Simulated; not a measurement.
## What other settings do to the phonons of MoS2 monolayer (1T)

Which inputs matter for the phonons of MoS2 monolayer (1T), and which break the run?

Method: DFT PBEsol, scalar-relativistic, plane waves, PAW; PAW set soft_1.

### 1. Set-up

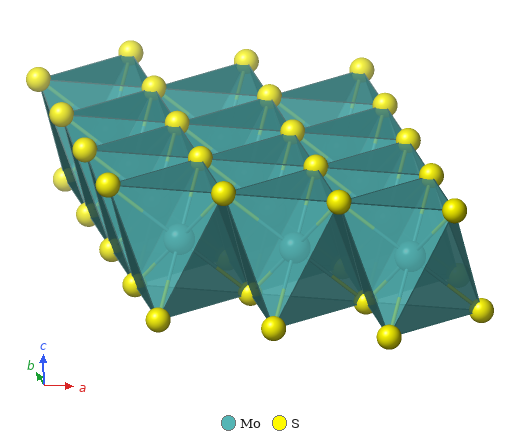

Start, viewed slightly off an axis; molybdenum teal, sulfur yellow. 2×3×1 cells are drawn. Some periodic images of atoms are drawn too.

The cell holds 3 atoms: 1 Mo and 2 S. Its edges and angles: a = 3.113 Å, b = 3.113 Å, c = 29.504 Å, α = 90.0°, β = 90.0°, γ = 120.0°. It derives from MoS2. Vacuum lies along c.

### 2. Linear response at the zone centre

The cell comes from relaxations at this level that are not shown. The zone centre comes first: it holds the modes that light can see, as far as symmetry allows. No field response is asked, since the mesh shows no gap.

File input.yaml:

```yaml
crystal:
  lattice:
    - [3.1127453568, 0.0, 0.0]
    - [-1.5563726784, 2.6957165545, 0.0]
    - [0.0, 0.0, 29.504]
  atoms:
    - { symbol: Mo, position: [0.0, 0.0, 0.3389370933] }
    - { symbol: S, position: [0.3333333333, 0.6666666667, 0.3933579843] }
    - { symbol: S, position: [0.6666666667, 0.3333333333, 0.2845162023] }
  periodic: [true, true, false]
kpoints:
  mp_grid: { grid: [18, 18, 1] }
hamiltonian:
  xc: pbesol
  pseudopotentials: { kind: paw, paw: { folder: soft_1 }, xc_functional: pbe }
scf:
  occupations: { method: methfessel_paxton, width: 0.2 }
output:
  eigenvalues: true
phonons:
  method: dfpt
```

Command:

```console
> dft run input.yaml --threads 4 --pin off --max-ram 16384MiB --backend cpu --events-out ev --progress --plain --runs-dir out
```

Numbers of over 12 decimals in the logs are rounded to 6 here.

The program printed:

```text
Warning: crystal.symmetry: narrowed to the stabiliser of the run's FFT grids — unitary ops 12 → 6. A phonons.method: dfpt run fills in the rows of the dynamical matrix that it does not solve by its symmetry operations, which is exact only for operations that map its FFT grids onto themselves: filled in by any other, the frequencies could depend on the order in which like atoms are typed, or, by more than the grids' own error, on where the crystal sits among the grids' points. Excluded: 6 operations. The run can therefore solve more perturbations, solve them on more k-points, or both, and cost more. [rest of the remark cut]
Engine: dft, aarch64-unknown-linux-gnu
Pseudopotentials: kind: paw
Pseudopotential: Mo, paw, valence charge 14, recommended cutoff 420 eV (normal), soft_1/Mo.paw
Pseudopotential: S, paw, valence charge 6, recommended cutoff 420 eV (normal), soft_1/S.paw
Functional definition: PBEsol
  exchange = pbesol_x
  correlation = pbesol_c
Crystal: 3 atoms, lattice volume = 247.570 Å³
Basis set: ecut = 420 eV, 4803 PW (Γ), exchange–correlation on 48×48×400 points (8 copies of the dense FFT grid, shifted against one another)
Bands: 17, of which v1, the nominal top of the filled ones, is band 13 counted from 1 (12 counted from 0)
Symmetry: 12 space group operations
k-points: 91 of 324 (irreducible under 2 space group operations, time reversal used)
Non-local potential: Mo, projectors of the file, l = 0: 3, l = 1: 2, l = 2: 2, l = 3: 1
Non-local potential: S, projectors of the file, l = 0: 2, l = 1: 2, l = 2: 1
PAW form: soft (Blöchl's): semilocal exchange-correlation on the pseudo side does not see the compensation charge
PAW frozen core: Mo, regenerated for the run's functional, and the local potential with it (the file was generated under x = pbe(κ = 0.804, μ = 0.219515), c = pbe(β = 0.066725))
PAW frozen core: S, regenerated for the run's functional, and the local potential with it (the file was generated under x = pbe(κ = 0.804, μ = 0.219515), c = pbe(β = 0.066725))
PAW one-centre angular grid: Mo, 590 points (default); XC on 64 Gauss nodes
PAW one-centre angular grid: S, 110 points (default); XC on 64 Gauss nodes
Initial density: superposition of atomic densities (neutral atoms: chi_scale 0, normalization atom)
Initial wavefunctions: pseudopotential atomic-orbital guess
Functional: x = pbesol(κ = 0.804, μ = 0.123457), c = pbesol(β = 0.046)
SCF iter   1: F=—  HF=-6670.801751 eV  |F-HF|=—  |Δ(HF+E_count)|=         —  Δρ=4.09e-2  dr2=6.62e0  ethr=3.10e-3  ⟨swp⟩=16.1  Hψ=16917  notcnv=0
preconditioner: auto → LDOS  [insulator: Δε(μ)=0.133 eV  Ē_g=8.832 eV  σ=0.200 eV  W_gap=0.51  n_scr=16 (ndim 8)  ℏωp=10.0 eV  f_vac=0.753  D(μ)=1.27/eV (n_scr^D=8)  ε∞_Penn≈2.3  β→1.0]
SCF iter   2: F=—  HF=-6669.838990 eV  |F-HF|=—  |Δ(HF+E_count)|=   9.63e-1  S|Δr|=    0.00e0  Δρ=2.74e-2  dr2=2.27e0  ethr=3.10e-3  ⟨swp⟩=4.7  Hψ=5673  notcnv=0
SCF iter   3: F=—  HF=-6669.341606 eV  |F-HF|=—  |Δ(HF+E_count)|=   4.97e-1  S|Δr|=    0.00e0  Δρ=5.33e-3  dr2=1.12e-1  ethr=3.10e-3  ⟨swp⟩=3.2  Hψ=4372  notcnv=0
SCF iter   4: F=—  HF=-6669.322728 eV  |F-HF|=—  |Δ(HF+E_count)|=   1.89e-2  S|Δr|=    0.00e0  Δρ=6.58e-4  dr2=2.02e-3  ethr=4.30e-4  ⟨swp⟩=3.4  Hψ=3849  notcnv=0
SCF iter   5: F=—  HF=-6669.322704 eV  |F-HF|=—  |Δ(HF+E_count)|=   2.44e-5  S|Δr|=    0.00e0  Δρ=2.24e-4  dr2=8.80e-5  ethr=7.79e-6  ⟨swp⟩=3.5  Hψ=3646  notcnv=0
SCF iter   6: F=—  HF=-6669.322736 eV  |F-HF|=—  |Δ(HF+E_count)|=   3.21e-5  S|Δr|=    0.00e0  Δρ=6.56e-5  dr2=6.82e-6  ethr=3.39e-7  ⟨swp⟩=4.1  Hψ=4016  notcnv=0
SCF iter   7: F=—  HF=-6669.322745 eV  |F-HF|=—  |Δ(HF+E_count)|=   9.48e-6  S|Δr|=    0.00e0  Δρ=1.14e-5  dr2=1.60e-7  ethr=2.62e-8  ⟨swp⟩=3.6  Hψ=3494  notcnv=0
SCF iter   8: F=—  HF=-6669.322617 eV  |F-HF|=—  |Δ(HF+E_count)|=   1.29e-4  S|Δr|=    0.00e0  Δρ=1.50e-6  dr2=3.36e-9  ethr=6.15e-10  ⟨swp⟩=3.4  Hψ=3647  notcnv=0
SCF iter   9: F=—  HF=-6669.322617 eV  |F-HF|=—  |Δ(HF+E_count)|=   1.00e-8  S|Δr|=    0.00e0  Δρ=3.97e-7  dr2=3.05e-10  ethr=1.29e-11  ⟨swp⟩=4.0  Hψ=4120  notcnv=0
SCF iter  10: F=—  HF=-6669.322617 eV  |F-HF|=—  |Δ(HF+E_count)|=   3.07e-9  S|Δr|=    0.00e0  Δρ=7.89e-8  dr2=2.23e-11  ethr=1.17e-12  ⟨swp⟩=2.8  Hψ=2856  notcnv=0
SCF iter  11: F=-6669.322617 eV  HF=-6669.322617 eV  |F-HF|=1.00e-11  |Δ(HF+E_count)|=   1.20e-9  S|Δr|=    0.00e0  Δρ=1.24e-8  dr2=2.12e-13  ethr=1.00e-12  ⟨swp⟩=15.3  Hψ=14056  notcnv=0
SCF 1 converged in 11 iterations: F = -6669.322617 eV  dr2 = 2.12e-13
  greatest PAW one-centre occupation: 0.999 electrons in one spin orbital (limit 2), on the Mo atom at site 0 (counted from 0), in its partial waves of l = 0
DFPT response loops at Γ: preconditioner auto → none (partly filled bands, converged f_vac=0.759); β = 0.50; Broyden in place of MSR1
SCF converged after 11 iterations
Stability not checked: this state was not tested for a lower state beside it, because cold or Methfessel-Paxton smearing, or corrected tetrahedra, fill the levels in a way that the test cannot read (fill_not_monotonic; see scf.lower_state_search)
Free energy (F): -6669.322617 eV
Harris-Foulkes:  -6669.322617 eV  (|F-HF|=1.00e-11)
Internal energy: -6669.324386 eV  (E = F + TS)
E sigma→0 (E₀):  -6669.323059 eV
Entropy (-TS):   0.001769 eV (0.590 meV/atom)
Fermi energy:    -5.080398 eV
--- Per-component energies (eV) ---
  E_band       = -577.261583
  E_kinetic    = 634.210184
  E_local      = -44924.791002  (includes V_loc(G=0)·N_el)
  E_nonlocal   = 219.394440
  E_hartree    = 22029.206050
  E_xc         = -351.387825
  E_vxc        = -384.577165  (∫ρ·V_xc dr)
  E_paw        = -4338.679568  (= ΣΔE_a)
  E_vpaw       = -179.910207  (= ΣTr[D̂ρ^β])
  E_aug_tail   = 0.000042  (compensation charges beyond the density's cutoff)
  E_ewald      = 20062.390095
  E_core_change = 0.333199  (= ΣΔE_core)
  E_smearing   = 0.001769  (= −TS)
  E_closure    = 0.000000  (closes the sum)
  Σ components = -6669.322617   (vs F -6669.322617, Δ=0.00e0)
--- Band table (eV; the first three rows and the last of 91) ---
  k-point 0: bands = [... 9 lower, -8.2918, -6.3280, -5.9775, -5.9775, -5.0777, -5.0777, -1.7856, -1.7856]
  k-point 1: bands = [... 9 lower, -8.0356, -6.4138, -6.1843, -6.1731, -5.0125, -4.8957, -1.9778, -1.8162]
  k-point 2: bands = [... 9 lower, -7.7662, -6.9915, -6.5170, -6.2739, -4.9107, -4.5916, -2.3811, -1.8785]
  k-point 90: bands = [... 9 lower, -9.3466, -9.1564, -8.2304, -5.3331, -4.8686, -3.2176, -2.8651, -0.9390]
--- Phonons (Γ-DFPT): 6 representative perturbations + reference, on 91 of 324 k-points (Σ response iterations 33) ---
  ASR residual: 1.247e-5 → 0.000e0 eV/Å²; symmetrization residual: 1.978e-5 eV/Å²
  The last average, over the group as it would stand without the narrowing to the FFT grids, took up to 2.226e-6 eV/Å² of the zone centre's force constants
  ASR residual per site (eV/Å²): 1.25e-5 9.44e-6 6.32e-6
  Γ frequencies (cm⁻¹): 0.00 0.00 0.00 240.20 240.20 265.57 265.57 364.11 401.99
  non-analytic LO–TO correction: not included (Born effective charges unavailable; polar crystals: no LO–TO splitting at Γ)
```

Wall time 98 s (4 threads of Arm Neoverse V1, shared host); peak memory 1.5 GiB; 6.2 min of CPU time.

This step gave:

| Property | Result |
| --- | --- |
| gap on the k-mesh | 0 eV |
| sum-rule residual before enforcement | 1.25e-5 eV/Å² |
| point group | -3m |
| area per atom | 2.797 Å² |
| highest optical mode at the zone centre (no LO-TO term) | 402.0 cm⁻¹ |
| lowest optical zone-centre mode | 240.2 cm⁻¹ |

Patterns of degenerate modes are one choice out of their space. Modes at Γ, with each element's share of the kinetic energy:

```
mode  frequency (cm⁻¹)  symmetry  Mo %  S %
   1               0.0  acoustic    60   40
   2               0.0  acoustic    60   40
   3               0.0  acoustic    60   40
   4             240.2        Eu    40   60
   5             240.2        Eu    40   60
   6             265.6        Eg     0  100
   7             265.6        Eg     0  100
   8             364.1       A1g     0  100
   9             402.0       A2u    40   60
```

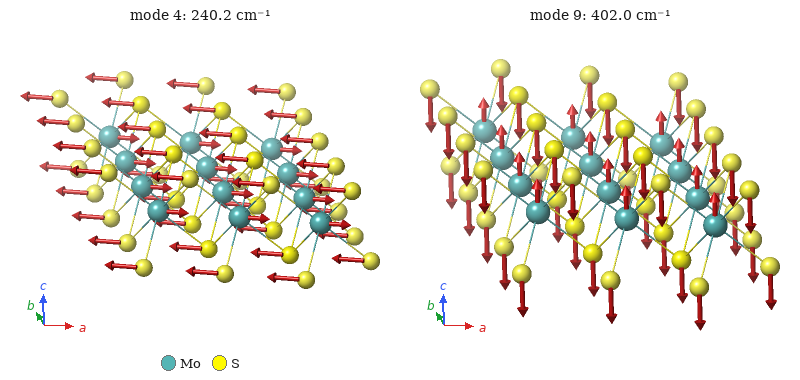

Displacement patterns of modes 4 and 9 at Γ; arrows are exaggerated. 2×3×1 cells are drawn. Some periodic images of atoms are drawn too.

Before it was imposed, the acoustic sum rule was missed by 1.2e-5 eV/Å². Small misses are needed for a sound result but don't prove that mesh and cutoff are converged. The lowest optical mode is real, 240 cm⁻¹.

### 3. Response at finite wavevector

Stability and thermal properties need the whole zone. Linear response on a 6×6×1 q mesh gives force constants as far as a supercell of that size would.

Edit input.yaml of step 2 so:

```diff
@@ -21 +21,10 @@
   method: dfpt
+  qmesh: [6, 6, 1]
+  temperatures: { t_max: 1000, t_step: 50 }
+  qpath:
+    path:
+      - [0.0, 0.0, 0.0]
+      - [0.5, 0.0, 0.0]
+      - [0.33333333, 0.33333333, 0.0]
+      - [0.0, 0.0, 0.0]
+    npoints: 10
```

The program printed:

```text
[...]
Crystal: 3 atoms, lattice volume = 247.570 Å³
Basis set: ecut = 420 eV, 4803 PW (Γ), exchange–correlation on 48×48×400 points (8 copies of the dense FFT grid, shifted against one another)
Bands: 17, of which v1, the nominal top of the filled ones, is band 13 counted from 1 (12 counted from 0)
Symmetry: 12 space group operations
k-points: 37 of 324 (irreducible under 6 space group operations, time reversal used)
[...]
SCF iter   1: F=—  HF=-6670.801605 eV  |F-HF|=—  |Δ(HF+E_count)|=         —  Δρ=4.09e-2  dr2=6.62e0  ethr=3.10e-3  ⟨swp⟩=16.1  Hψ=6850  notcnv=0
[...]
SCF iter  11: F=-6669.322617 eV  HF=-6669.322617 eV  |F-HF|=7.28e-12  |Δ(HF+E_count)|=  5.28e-10  S|Δr|=    0.00e0  Δρ=9.45e-9  dr2=1.34e-13  ethr=1.00e-12  ⟨swp⟩=15.3  Hψ=5720  notcnv=0
SCF 1 converged in 11 iterations: F = -6669.322617 eV  dr2 = 1.34e-13
[...]
phonons: the bands overlap, so this run is a metal and interpolates without the dipole-dipole term. If the crystal is really an insulator or semiconductor, its LO-TO splitting is missing
NSCF: frozen V_eff on 37 k-points
[...]
DFPT response loops at q = (0, 0, 0) (fractional): preconditioner auto → none (partly filled bands, converged f_vac=0.759); β = 0.50; Broyden in place of MSR1
[...]
SCF converged after 11 iterations
[...]
Free energy (F): -6669.322617 eV
[...]
Internal energy: -6669.324386 eV  (E = F + TS)
E sigma→0 (E₀):  -6669.323059 eV
Entropy (-TS):   0.001769 eV (0.590 meV/atom)
Fermi energy:    -5.080398 eV
[...]
--- Band table (eV; the first three rows and the last of 37) ---
  k-point 0: bands = [... 9 lower, -8.2918, -6.3280, -5.9775, -5.9775, -5.0777, -5.0777, -1.7856, -1.7856]
  k-point 1: bands = [... 9 lower, -8.0356, -6.4138, -6.1843, -6.1731, -5.0125, -4.8957, -1.9778, -1.8162]
  k-point 2: bands = [... 9 lower, -7.7662, -6.9915, -6.5170, -6.2739, -4.9107, -4.5916, -2.3811, -1.8785]
  k-point 36: bands = [... 9 lower, -9.0611, -9.0611, -9.0369, -4.6910, -4.6910, -4.0407, -1.7791, -1.7791]
--- Phonons (Γ-DFPT): 6 representative perturbations + reference (Σ response iterations 28) ---
  ASR residual: 1.453e-5 → 0.000e0 eV/Å²; symmetrization residual: 5.907e-6 eV/Å²
[...]
ASR residual per site (eV/Å²): 5.31e-6 1.31e-5 1.45e-5
  Γ frequencies (cm⁻¹): 0.00 0.00 0.00 240.20 240.20 265.57 265.57 364.11 401.99
--- Phonons (arbitrary-q DFPT): 7 irreducible q on the 6×6×1 mesh ---
  q = [0.0000, 0.0000, 0.0000] (star 1, of the zone-centre solve; hermiticity 5.17e-7, symmetrization 5.69e-13, taken by the last average 1.13e-7): -0.00 0.00 0.00 240.20 240.20 265.57 265.57 364.11 401.99
  q = [0.0000, 0.1667, 0.0000] (star 6, 9 solved perturbations on 171 of 324 k-point pairs; hermiticity 6.50e-7, symmetrization 2.87e-10, taken by the last average 1.54e-7): 43.48 82.75 111.67 245.37 278.56 283.27 301.83 365.08 397.00
[...]
q = [0.1667, 0.1667, 0.0000] (star 6, 6 solved perturbations in 1485 linear systems a pass and spin channel, the states on 324 of 324 k-point pairs; hermiticity 9.16e-7, symmetrization 4.32e-10, taken by the last average 1.32e-7): 95.18 119.23 127.50 250.13 277.92 307.63 317.59 362.42 367.26
[...]
sum rule: each row above includes the acoustic sum rule's correction from the zone centre's row sums; it moved no ω² by more than (0.35 cm⁻¹)²
  mesh force constants: q→R imaginary residual 2.86e-18; ASR residual 1.453e-5 → 0.000e0 eV/Å²; symmetrization residual 8.882e-15 eV/Å²
  interpolated dispersion: 31 rows × 9 modes
  density of states and harmonic sums: on the 24×24×1 q-mesh, interpolated from the force constants of a 6×6×1 supercell (no non-analytic term)
  largest difference from the sums on the solved wave vectors: F 1.36e-3 eV, S 7.67e-6 and C_V 4.52e-6 eV/K
  zero-point energy: 0.132907 eV/cell   skipped modes (ω ≤ 0): 43, of them read as no rigid motion or as one in doubt: 40 (6.580e-1 modes/cell left out, lowest -288.91 cm⁻¹)   left out of the sums: 7.37e-2 of the cell's modes: C_V's classical limit lies that fraction below 3 k_B per atom; for a crystal, a wire or a layer, F and S can be off by more, and a phonons.interpolated_qmesh denser along its periods is the remedy for the sampling
```

Elapsed: 23 min, on 4 threads; peak memory 2.9 GiB.

This step gave:

- sum-rule residual before enforcement: 1.45e-5 eV/Å²
- lowest frequency on the path: -288.9 cm⁻¹
- highest frequency on the path or at a solved wavevector: 402.2 cm⁻¹
- lowest mode on the q mesh (acoustic modes at Γ apart): -288.9 cm⁻¹

Frequencies (cm⁻¹) solved at each irreducible wavevector; negative means imaginary. Frequencies by wavevector, by row:

```
q in reciprocal lattice units  star  mode 1  mode 2  mode 3  mode 4  mode 5  mode 6  mode 7  mode 8  mode 9
                        0 0 0     1       0       0       0   240.2   240.2   265.6   265.6   364.1     402
                   0 0.1667 0     6    43.5    82.8   111.7   245.4   278.6   283.3   301.8   365.1     397
                   0 0.3333 0     6    53.1     118   121.4   264.7   288.2   312.6   323.6   353.9   378.4
                     0 -0.5 0     3  -288.9    67.7   153.4   272.7   285.9   318.1   328.9   343.7   371.1
              0.1667 0.1667 0     6    95.2   119.2   127.5   250.1   277.9   307.6   317.6   362.4   367.3
              0.1667 0.3333 0    12  -203.1      86   142.5   270.2   294.1   319.8   334.2   339.7   359.4
              0.3333 0.3333 0     2  -162.5  -162.5   146.6   298.7   298.7   320.2   327.9   336.8   336.8
```

Symmetry leaves 7 wavevectors to solve. The lowest mode among them, the acoustic zeros apart, lies at q = (0, -0.5, 0) and is imaginary, 288.9i cm⁻¹, so the energy falls along it.

(Part 1 of 2 ends here.)

[Logs are printed without paths, hosts, clocks, repeated set-up lines and the standing remarks that a program may print on its own settings, such as how far it seeks lower states.]

[Hosts, paths, dates, database ids (printed as entryN), source tags and the programs' standing remarks are cut or masked in the printed files.]
